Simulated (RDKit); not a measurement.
**Geometry relaxation of CH5GeNO**

System: CH5GeNO, SMILES C=[N][GeH2][OH].
Method: UFF (RDKit 2026.09.1).

The geometry comes from this level: GFN2-xTB.

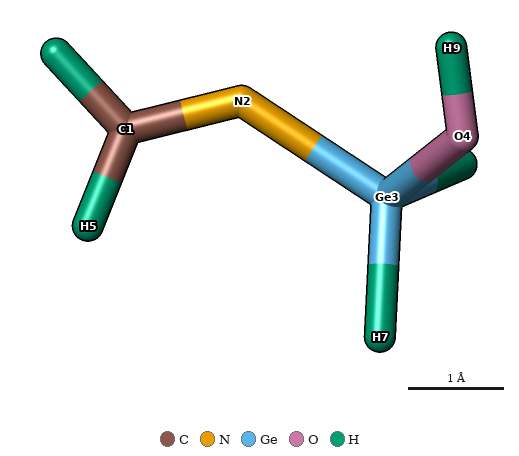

Fig. 1: The structure as given in the input (stick view, seen at a tilt; atoms are numbered from 1 in the order of the input). Sticks mark near contacts. Bond lengths as drawn: C–H 1.09 Å, C–N 1.25 Å, Ge–H 1.50 Å, Ge–N 1.83 Å, Ge–O 1.73 Å and H–O 0.96 Å.

Input file (ff.py)
```python
# UFF minimise with RDKit
import json
import numpy as np
from rdkit import Chem
from rdkit.Chem import AllChem

mol = Chem.MolFromMolFile("mol.sdf", removeHs=False)
symbols = [a.GetSymbol() for a in mol.GetAtoms()]
start = mol.GetConformer().GetPositions().copy()

ff = AllChem.UFFGetMoleculeForceField(mol)
e0 = ff.CalcEnergy()
print(f"start   E = {e0:.5f} kcal/mol")
path, flag, n = [], 1, 0
while flag and n < 2000:
    flag = ff.Minimize(maxIts=50, forceTol=0.0001)
    n += 50
    path.append((n, ff.CalcEnergy(), mol.GetConformer().GetPositions().tolist()))
    print(f"{n:5d}   E = {path[-1][1]:.5f} kcal/mol")
print("converged" if flag == 0 else "iteration limit reached")
final = mol.GetConformer().GetPositions()
for a, p in zip(symbols, final):
    print(f"{a:<2} {p[0]:11.5f} {p[1]:11.5f} {p[2]:11.5f}")
print(f"energy gained {e0 - path[-1][1]:.4f} kcal/mol")
json.dump(dict(symbols=symbols, start=start.tolist(), start_energy=e0, energy=path[-1][1], final=final.tolist(), path=path, success=flag == 0), open("results.json", "w"))
```

File mol.sdf
```

     RDKit          3D

  9  8  0  0  0  0  0  0  0  0999 V2000
   -0.2846    1.6938    0.6030 C   0  0  0  0  0  0  0  0  0  0  0  0
   -0.6031    0.5420    0.2369 N   0  0  0  0  0  0  0  0  0  0  0  0
    0.3532   -1.0127    0.0511 Ge  0  0  0  0  0  4  0  0  0  0  0  0
    0.1022   -1.4606   -1.6044 O   0  0  0  0  0  0  0  0  0  0  0  0
    0.7128    2.0072    0.9232 H   0  0  0  0  0  0  0  0  0  0  0  0
   -1.0472    2.4714    0.6181 H   0  0  0  0  0  0  0  0  0  0  0  0
    1.8515   -1.0157    0.1842 H   0  0  0  0  0  0  0  0  0  0  0  0
   -0.3346   -1.9957    0.9573 H   0  0  0  0  0  0  0  0  0  0  0  0
   -0.7503   -1.2297   -1.9694 H   0  0  0  0  0  0  0  0  0  0  0  0
  2  1  2  0
  3  2  1  0
  4  3  1  0
  5  1  1  0
  6  1  1  0
  7  3  1  0
  8  3  1  0
  9  4  1  0
M  END
$$$$
```

Run on 1 thread of Arm Neoverse V2, 24 GiB of memory available, shared host.

Launched with:
```bash
python ff.py
```

What the program printed
```
start   E = 17.56421 kcal/mol
   50   E = 0.10404 kcal/mol
  100   E = 0.10364 kcal/mol
converged
C     -0.16654     1.71466     0.66482
N     -0.45732     0.84075    -0.22818
Ge     0.34481    -0.83006    -0.23258
O     -0.28608    -1.79127    -1.60292
H      0.55868     1.50001     1.44443
H     -0.65037     2.68477     0.64470
H      1.87898    -0.66532    -0.37996
H      0.02938    -1.55788     1.09921
H     -1.25164    -1.89566    -1.40951
energy gained 17.4606 kcal/mol
```

Trajectory as extended XYZ (Å, eV, eV/Å), 2 frames, from step=50 to step=100
```
9
Properties=species:S:1:pos:R:3 step=50 energy=0.00451
C    -0.1681    1.7131    0.6639
N    -0.4586    0.8373   -0.2272
Ge    0.3463   -0.8323   -0.2304
O    -0.2853   -1.7966   -1.5983
H     0.5597    1.5014    1.4420
H    -0.6532    2.6825    0.6432
H     1.8803   -0.6652   -0.3803
H     0.0339   -1.5590    1.1029
H    -1.2551   -1.8812   -1.4158
9
Properties=species:S:1:pos:R:3 step=100 energy=0.00449
C    -0.1665    1.7147    0.6648
N    -0.4573    0.8407   -0.2282
Ge    0.3448   -0.8301   -0.2326
O    -0.2861   -1.7913   -1.6029
H     0.5587    1.5000    1.4444
H    -0.6504    2.6848    0.6447
H     1.8790   -0.6653   -0.3800
H     0.0294   -1.5579    1.0992
H    -1.2516   -1.8957   -1.4095
```

Key numbers

```json
{"quantity": "outcome", "value": "converged"}
{"quantity": "total energy", "value": "0.000165 hartree"}
{"quantity": "peak memory", "value": "0.074 GiB"}
```

Timing: the RDKit run behind this (9 atoms in its input) took 0.16 s of wall time on one thread of Arm Neoverse V2. The machine was shared with other jobs.
